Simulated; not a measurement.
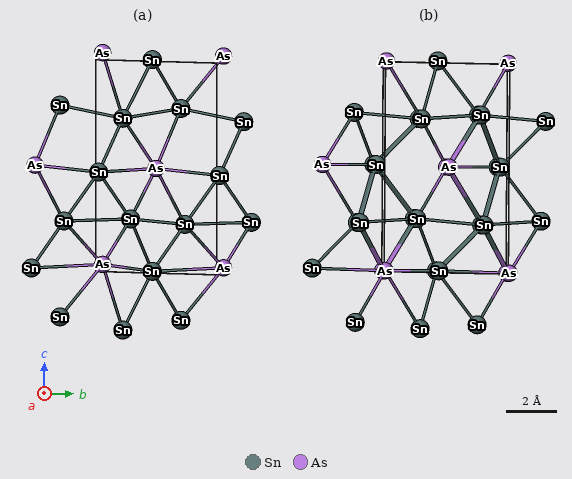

The structure of solid Sn₃As (a generated structure, set up in P1) (coarse preliminary run) before (left) and after (right) a relaxation, at one scale.

A ball-and-stick model of the cell of the calculation, seen along the a axis.

These are results of DFT PBE, scalar-relativistic, plane waves, PAW, not measurements.

Input
```yaml
crystal:
  lattice:
    - [2.899633193, -2.9624601365, -2.9962953229]
    - [-2.9023912858, -3.0007276157, 3.0318047094]
    - [-5.92542682, 0.0327512937, -6.1515023736]
  atoms:
    - { symbol: Sn, position: [0.2282172134, 0.7041652411, 0.7806974398] }
    - { symbol: Sn, position: [0.80203822, 0.2874704641, 0.2525377047] }
    - { symbol: Sn, position: [0.9836813319, 0.0239224368, 0.4694793112] }
    - { symbol: Sn, position: [0.4776656953, 0.4681916241, 0.0079204861] }
    - { symbol: Sn, position: [0.741052964, 0.2241630844, 0.7269078229] }
    - { symbol: Sn, position: [0.2508957306, 0.736874953, 0.2339978004] }
    - { symbol: As, position: [-0.0092009507, 1.0569014463, 1.0342050522] }
    - { symbol: As, position: [0.5256497955, 0.4983107503, 0.4942543827] }
basis:
  ecutwfc: 420
kpoints:
  mp_grid: { grid: [4, 4, 4] }
hamiltonian:
  xc: pbe
scf:
  occupations: { method: gaussian, width: 0.2 }
  lower_state_search: "off"
output:
  forces: true
  stress: true
  eigenvalues: true
relax:
  adjacent_minimum: "off"
  f_tol: 0.025
  max_steps: 60
  cell: { stress_tol: 0.25 }
```

Launched with:
```bash
dft run input.yaml --threads 1 --pin off --max-ram 2560MiB --backend cpu --events-out ev --progress --plain --runs-dir out
```

Describe what moved and what it gained.

The run was cut off at its time limit before the relaxation converged, so the last structure is only a point on the way. The largest move relative to the cell is that of Sn3, 0.58 Å roughly along [−1 −2 1]. By element the largest moves are Sn 0.58 Å, As 0.40 Å. The drawn cell changes as follows: a 5.115 → 5.262 Å (+2.9 %), b 5.159 → 5.271 Å (+2.2 %), c 8.541 → 8.462 Å (−0.9 %), α 92.0° → 91.2°, γ 109.0° → 107.1°; the volume changes by +5.3 %. Among the contacts that change: Sn1–Sn3 3.631 → 3.059 Å, Sn3–As8 3.047 → 3.563 Å, Sn2–Sn6 2.684 → 3.173 Å, Sn2–Sn3 2.690 → 3.103 Å. Bond angles that change, for instance: Sn3–Sn5–Sn4 177.9° → 155.3°, Sn3–Sn6–Sn4 177.5° → 155.6°, Sn1–Sn5–Sn3 98.6° → 78.3°. The space group stays P1 (No. 1). The energy falls by 194 meV per atom in 6 geometry steps. The largest force component goes from 2.4 to 0.032 eV/Å. Pressure: 4.99 GPa at the start and 0.00 GPa at the end. Cost: 7.7 min on 1 thread of Intel(R) Xeon(R) Platinum 8259CL CPU @ 2.50GHz (Skylake/Cascade Lake), on a shared host, peak memory 0.73 GiB.
